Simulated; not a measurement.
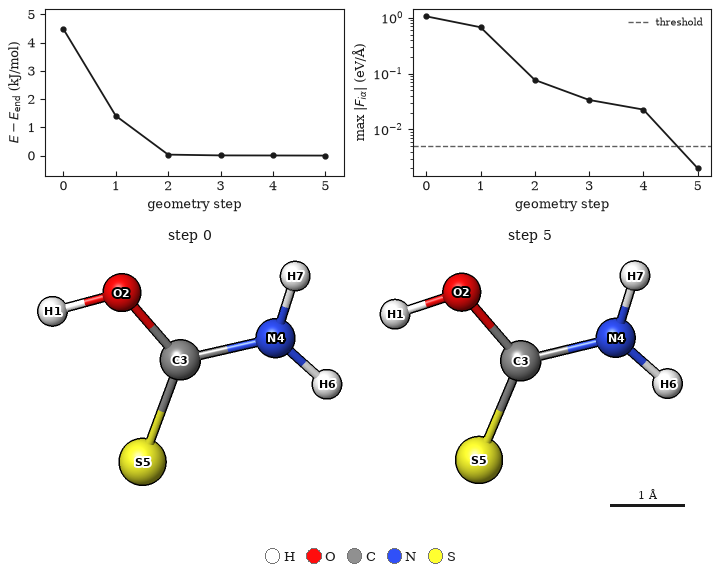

First and last geometry of a relaxation of CH₃NOS, with the history of the run. Style: ball-and-stick. Shown at a tilt.



All numbers below come from RKS PBE0-D4/def2-TZVP. Settings: force threshold 0.005 eV/Å; at most 200 steps.

Question: Did the run converge, and what did it change?

Answer: It converged. The largest moves after the best rigid fit, 0.057 Å, are those of H1 and S5. By element the largest moves are S 0.057 Å, H 0.057 Å, C 0.017 Å, N 0.007 Å, O 0.007 Å. Some distances before and after: C3–S5 1.673 → 1.647 Å, O2–C3 1.315 → 1.337 Å, H1–O2 0.985 → 0.966 Å. Bond angles that change, for instance: H1–O2–C3 109.7° → 105.9°, N4–C3–S5 122.5° → 125.7°. The energy falls by 4.48 kJ/mol in 5 geometry steps. Largest force component: 1.1 eV/Å at the start, 0.002 eV/Å at the end. The run took roughly 40 core-seconds on a shared host.

```json
{"step": "0", "E − E(0), kJ/mol": "0.00", "largest force component, eV/Å": "1.0570"}
{"step": "1", "E − E(0), kJ/mol": "-3.07", "largest force component, eV/Å": "0.6748"}
{"step": "2", "E − E(0), kJ/mol": "-4.45", "largest force component, eV/Å": "0.0769"}
{"step": "3", "E − E(0), kJ/mol": "-4.48", "largest force component, eV/Å": "0.0337"}
{"step": "4", "E − E(0), kJ/mol": "-4.48", "largest force component, eV/Å": "0.0227"}
{"step": "5", "E − E(0), kJ/mol": "-4.48", "largest force component, eV/Å": "0.0020"}
```
